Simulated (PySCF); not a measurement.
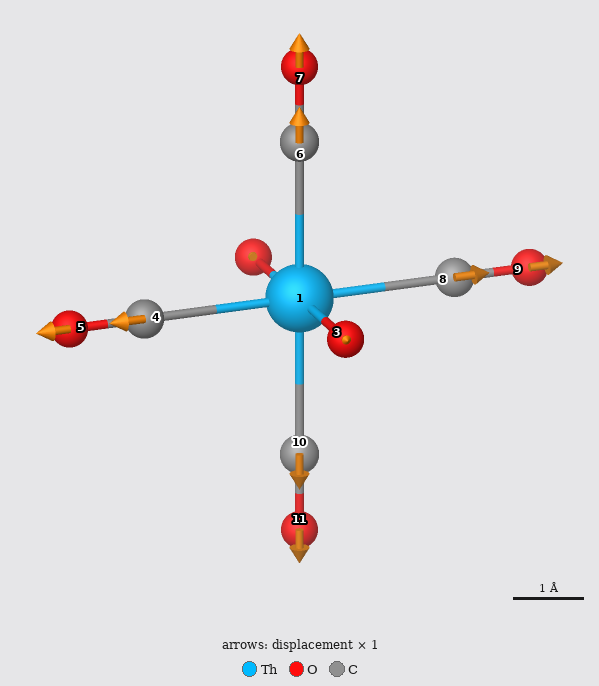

A relaxation of ThC4O6. The starting structure is drawn; orange arrows show the displacements, at their true length. The two geometries are superimposed by the best rigid fit.

Style: ball-and-stick. Shown at a tilt.

All numbers below come from PySCF 2.14.0, RKS PBE0, Th Stuttgart RSC 1997 with ECP60, O def2-SVP, C def2-SVP; non-relativistic Hamiltonian with scalar-relativistic core potentials; density fitting.

Input file:
```
mol = gto.M(atom='''
Th     0.00000     0.00000    -0.00000
O      0.00000    -0.00000     1.82480
O     -0.00000     0.00000    -1.82480
C      2.37910    -0.00000    -0.00000
O      3.52910    -0.00000    -0.00000
C      0.00000     2.37910     0.00000
O      0.00000     3.52910     0.00000
C     -2.37910     0.00000     0.00000
O     -3.52910     0.00000     0.00000
C     -0.00000    -2.37910    -0.00000
O     -0.00000    -3.52910    -0.00000''',
    basis={'Th': 'Stuttgart RSC 1997', 'O': 'def2-SVP', 'C': 'def2-SVP'},
    ecp={'Th': 'Stuttgart RSC 1997'},
    charge=0, spin=0)
mf = dft.RKS(mol, xc='PBE0')
mf.grids.atom_grid = (50, 194)  # f atoms: at least (60, 302), unpruned
mf = mf.density_fit()  # Th AutoAux, O def2-universal-JKFIT, C def2-universal-JKFIT
mf.conv_tol = 1e-08; mf.max_cycle = 55
mf.kernel(dm0)
# quasi-Newton relaxation in Cartesian coordinates to a largest gradient under 0.00045 Eh/bohr, steps kept in the point group
```

Launched with:
```bash
OMP_NUM_THREADS=4 python run.py
```

Describe the change and its energy.

The energy falls by 74.1 kcal/mol in 8 geometry steps. Largest force component: 6.2 eV/Å at the start, 0.0012 eV/Å at the end. The largest moves after the best rigid fit, 0.54 Å, are those of C4, C6, C8 and C10. By element the largest moves are C 0.54 Å, O 0.52 Å. Th stays in place. Among the contacts that change: Th1–C10 2.379 → 2.919 Å, Th1–O2 1.825 → 1.917 Å, C10–O11 1.150 → 1.125 Å.

Time and hardware: the PySCF run behind this (11 atoms in its input) needed 3.9 min on 4 threads of Arm Neoverse N1. The host was shared with other jobs, which can slow a run.
